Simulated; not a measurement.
```yaml
atoms:
  - { symbol: C, position_ang: [-2.0336, 0.5950, 0.4496] }
  - { symbol: C, position_ang: [-1.1799, -1.6513, -1.6957] }
  - { symbol: Si, position_ang: [-0.3362, 1.3750, 0.3974] }
  - { symbol: Si, position_ang: [-1.1317, -0.9775, 0.0162] }
  - { symbol: H, position_ang: [-2.5122, 0.6022, 1.4393] }
  - { symbol: H, position_ang: [-2.7250, 0.9640, -0.3218] }
  - { symbol: H, position_ang: [0.3532, 1.6527, 1.6756] }
  - { symbol: H, position_ang: [0.0303, 2.1467, -0.8101] }
  - { symbol: H, position_ang: [0.3528, -0.0840, 0.0122] }
  - { symbol: H, position_ang: [-0.7837, -1.8480, 1.1618] }
  - { symbol: H, position_ang: [-0.3077, -2.2914, -1.8957] }
  - { symbol: H, position_ang: [-1.2278, -0.8481, -2.4459] }
  - { symbol: H, position_ang: [-2.0891, -2.2689, -1.7958] }
```

Geometry: PBE0-D3(BJ)/def2-SVP.

Theory: isolated molecule in a Gaussian basis; Kohn-Sham density functional theory, functional PBE0.

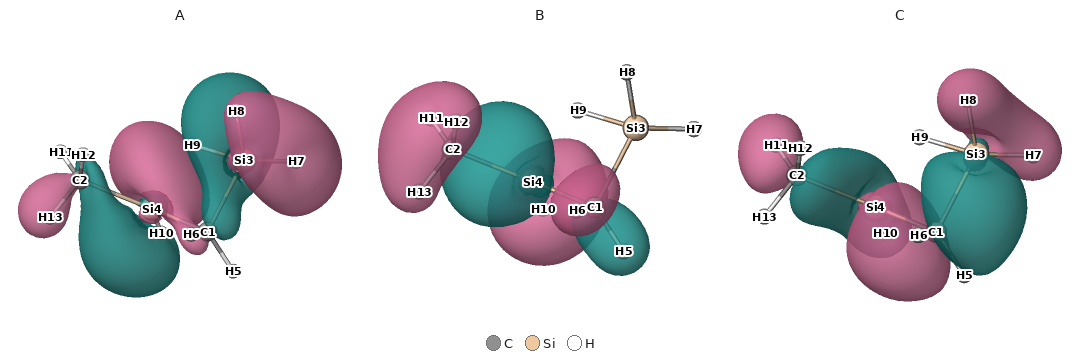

C$_{2}$H$_{9}$Si$_{2}$ (charge +1). Three frontier orbitals at ±0.08 Å⁻³ᐟ² (teal and pink are the two phases), in no order.

Order the three orbitals by energy and name them.

Answer. B is the HOMO−1 (−14.67 eV). It lies mainly on C2 (about 30 %), Si4 (about 30 %) and H10 (about 20 %). C is the HOMO (−13.79 eV). Its weight (Hirshfeld) is mainly on C1 (about 40 %), Si4 (about 20 %), Si3 (about 15 %) and C2 (about 5 %). A is the LUMO (−5.99 eV). It lies mainly on Si3 (about 35 %), Si4 (about 30 %) and H9 (about 10 %).

What is the HOMO–LUMO gap?

Answer. 7.80 eV between the orbital energies.

The run behind this (13 atoms in its input) took 11 s of wall time on 2 threads of AMD EPYC 7R43 (Zen 3). Command: `dft run input.yaml --threads 2 --pin off --max-ram 4350MiB --events-out events.jsonl --progress --plain --runs-dir runs`. The host was shared, and the program was a development build.
